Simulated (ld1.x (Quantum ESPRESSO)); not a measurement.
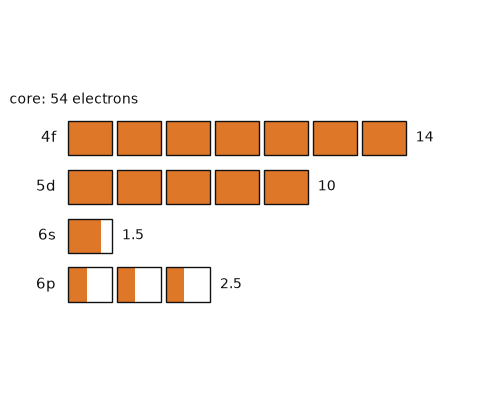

Figure 1. The valence shells of the reference configuration: a box for each of the 2l + 1 orbitals, shaded by the share of the shell that is filled, with the electron count at the right.

# Pb: pseudopotential generation

System: lead (Pb, Z = 82), core [Xe], reference valence 4f14 5d10 6s1.5 6p2.5, valence charge 28.
Method: ultrasoft potential, LDA (PZ), scalar-relativistic, made with ld1.x (Quantum ESPRESSO) 7.5.

**The input**
```
 &input
   title='Pb', zed=82., rel=1, dft='PZ', iswitch=3,
   config='[Xe] 4f14 5d10 6s1.5 6p2.5',
   nld=4, rlderiv=3.00, eminld=-12.0, emaxld=5.0, deld=0.04
 /
 &inputp
   pseudotype=3, tm=.true., lloc=-1, rcloc=1.80,
   nlcc=.true.,
   file_pseudopw='Pb.UPF', file_wfcaegen='ae.wfc', file_wfcncgen='nc.wfc', file_beta='beta', file_chi='chi', file_wfcusgen='us.wfc'
 /
8
6S  1  0   1.50   0.00  1.85  2.30  0.0
6S  1  0   0.00   1.35  1.85  2.30  0.0
6P  2  1   2.50   0.00  2.40  2.75  0.0
6P  2  1   0.00   0.60  2.40  2.75  0.0
5D  3  2  10.00   0.00  1.20  1.60  0.0
5D  3  2   0.00  -1.10  1.20  1.60  0.0
4F  4  3  14.00   0.00  0.80  0.90  0.0
4F  4  3   0.00  -9.55  0.80  0.90  0.0
 &test
   configts(1)='4f14 5d10 6s1.5 6p2.5'
 /
```

Hardware: 1 CPU thread, shared host.

Run as:
```bash
ld1.x < Pb.in > Pb.out
```

**Output**
```
     Program LD1 v.7.5
     --------------------------- All-electron run ----------------------------

     Pb
     scalar relativistic calculation

     atomic number is 82.00
     dft =PZ   lsd =0 sic =0 latt =0  beta=0.20 tr2=1.0E-14
     Exchange-correlation= PZ
                           (   1   1   0   0   0   0   0)
     mesh =1281 r(mesh) =  98.81810 a.u. xmin = -7.00 dx = 0.01250
     1 Ry =  13.60569312 eV, c = 137.03599908

     n l     nl                  e(Ry)          e(Ha)          e(eV)
     1 0     1S 1( 2.00)     -6473.0444     -3236.5222    -88070.2559
     2 0     2S 1( 2.00)     -1157.9242      -578.9621    -15754.3618
     2 1     2P 1( 6.00)      -993.4682      -496.7341    -13516.8228
     3 0     3S 1( 2.00)      -277.9874      -138.9937     -3782.2117
     3 1     3P 1( 6.00)      -230.8482      -115.4241     -3140.8494
     4 0     4S 1( 2.00)       -62.9338       -31.4669      -856.2583
     4 1     4P 1( 6.00)       -47.4842       -23.7421      -646.0560
     3 2     3D 1(10.00)      -182.7315       -91.3658     -2486.1890
     5 0     5S 1( 2.00)       -10.6827        -5.3413      -145.3449
     5 1     5P 1( 6.00)        -6.3851        -3.1926       -86.8741
     4 2     4D 1(10.00)       -29.6108       -14.8054      -402.8761
     4 3     4F 1(14.00)        -9.8625        -4.9313      -134.1867
     5 2     5D 1(10.00)        -1.6278        -0.8139       -22.1477
     6 0     6S 1( 1.50)        -0.9479        -0.4740       -12.8973
     6 1     6P 1( 2.50)        -0.2993        -0.1497        -4.0727

     final scf error:  2.1E-15 reached in  31 iterations

     Etot =  -41741.079820 Ry,  -20870.539910 Ha, -567916.322655 eV

     Ekin =   47183.208379 Ry,   23591.604189 Ha,  641960.253758 eV
     Encl = -104246.693046 Ry,  -52123.346523 Ha,-1418348.514668 eV
     Eh   =   16072.775799 Ry,    8036.387899 Ha,  218681.255151 eV
     Exc  =    -750.370952 Ry,    -375.185476 Ha,  -10209.316896 eV

     normalization and overlap integrals

     s(1S/1S) =  1.000000  <r> =   0.0161  <r2> =    0.0004  r(max) =   0.0099
     s(2S/2S) =  1.000000  <r> =   0.0676  <r2> =    0.0054  r(max) =   0.0575
     s(2P/2P) =  1.000000  <r> =   0.0615  <r2> =    0.0046  r(max) =   0.0476
     s(3S/3S) =  1.000000  <r> =   0.1746  <r2> =    0.0349  r(max) =   0.1622
     s(3P/3P) =  1.000000  <r> =   0.1766  <r2> =    0.0362  r(max) =   0.1622
     s(4S/4S) =  1.000000  <r> =   0.3845  <r2> =    0.1668  r(max) =   0.3609
     s(4P/4P) =  1.000000  <r> =   0.4103  <r2> =    0.1912  r(max) =   0.3842
     s(3D/3D) =  1.000000  <r> =   0.1600  <r2> =    0.0299  r(max) =   0.1311
     s(5S/5S) =  1.000000  <r> =   0.8524  <r2> =    0.8143  r(max) =   0.7833
     s(5P/5P) =  1.000000  <r> =   0.9761  <r2> =    1.0753  r(max) =   0.8766
     s(4D/4D) =  1.000000  <r> =   0.4312  <r2> =    0.2146  r(max) =   0.3890
     s(4F/4F) =  1.000000  <r> =   0.4539  <r2> =    0.2467  r(max) =   0.3476
     s(5D/5D) =  1.000000  <r> =   1.3030  <r2> =    1.9792  r(max) =   1.0707
     s(6S/6S) =  1.000000  <r> =   2.2854  <r2> =    5.9297  r(max) =   1.9509
     s(6P/6P) =  1.000000  <r> =   3.2688  <r2> =   12.4244  r(max) =   2.6007

     ------------------------ End of All-electron run ------------------------

     --------------------- Generating US pseudopotential ---------------------

      Generating local potential from pseudized AE potential:
      Matching radius rcloc =   1.8000

      Local pseudo, rcloc= 1.810 Estimated cut-off energy=     7.68 Ry

      Computing core charge for nlcc:

       r > 0.26 : true rho core
       r < 0.26 : rho core = a sin(br)/r    a= 250.86  b=   8.30

      Integrated core pseudo-charge :  32.76

      Wfc   6S  rcut= 1.856  Using Troullier-Martins method
      Wfc-us  6S rcutus= 2.324  Estimated cut-off energy=     8.82 Ry

      Wfc   6S  rcut= 1.856  Using Troullier-Martins method
      Wfc-us  6S rcutus= 2.324  Estimated cut-off energy=    14.71 Ry

      Wfc   6P  rcut= 2.383  Using Troullier-Martins method
      Wfc-us  6P rcutus= 2.768  Estimated cut-off energy=     9.88 Ry

      Wfc   6P  rcut= 2.383  Using Troullier-Martins method
      Wfc-us  6P rcutus= 2.768  Estimated cut-off energy=    11.95 Ry

      Wfc   5D  rcut= 1.213  Using Troullier-Martins method
      Wfc-us  5D rcutus= 1.597  Estimated cut-off energy=    45.97 Ry

      Wfc   5D  rcut= 1.213  Using Troullier-Martins method
      Wfc-us  5D rcutus= 1.597  Estimated cut-off energy=    48.33 Ry

      Wfc   4F  rcut= 0.793  Using Troullier-Martins method
      Wfc-us  4F rcutus= 0.899  Estimated cut-off energy=   203.49 Ry

      Wfc   4F  rcut= 0.793  Using Troullier-Martins method
      Wfc-us  4F rcutus= 0.899  Estimated cut-off energy=   211.18 Ry
      l=   3 integral=    0.000040657 r(ikk)     1.926646165

 %%%%%%%%%%%%%%%%%%%%%%%%%%%%%%%%%%%%%%%%%%%%%%%%%%%%%%%%%%%%%%%%%%%%%%%%%%%%%%
     Error in routine compute_chi (1):
     chi too large beyond r_c
 %%%%%%%%%%%%%%%%%%%%%%%%%%%%%%%%%%%%%%%%%%%%%%%%%%%%%%%%%%%%%%%%%%%%%%%%%%%%%%

     stopping ...
```

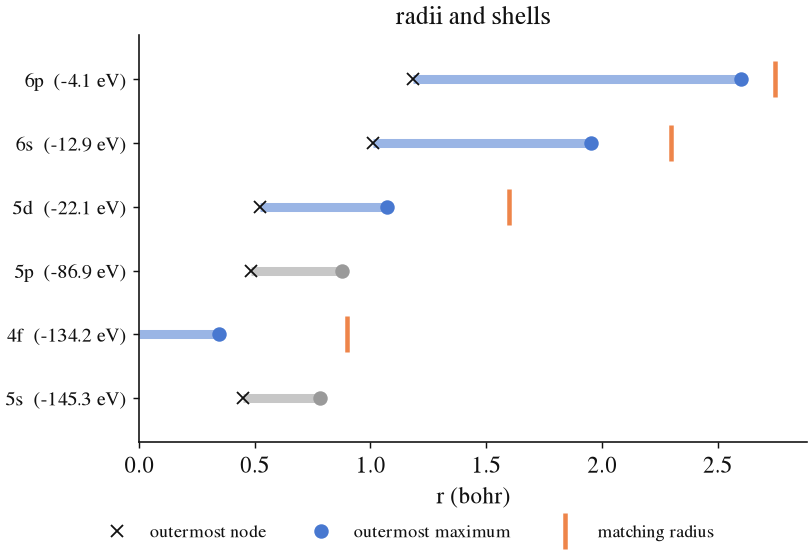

Figure 2. Outer shells of the all-electron reference atom: each bar runs from the outermost node (or the nucleus) to the outermost maximum of u(r); the tick is the radius chosen for the pseudo-wave. Shells without a tick have no pseudo-wave of their own. Levels, nodes and maxima are from ld1.x, scalar-relativistic.

- Radii against the shells: 4f: 0.90 bohr, outside the maximum; 5d: 1.60 bohr, outside the maximum; 6s: 2.30 bohr, outside the maximum; 6p: 2.75 bohr, outside the maximum.

**What the run reported**

- outcome: ended with an error

**What went wrong**

The generator stopped with the message “compute_chi: chi too large beyond r_c”. In words: the function χ = (ε − T − V_loc)φ does not vanish beyond the cutoff radius.

The run behind this lasted 0.14 s of wall time on one thread (processor not recorded).
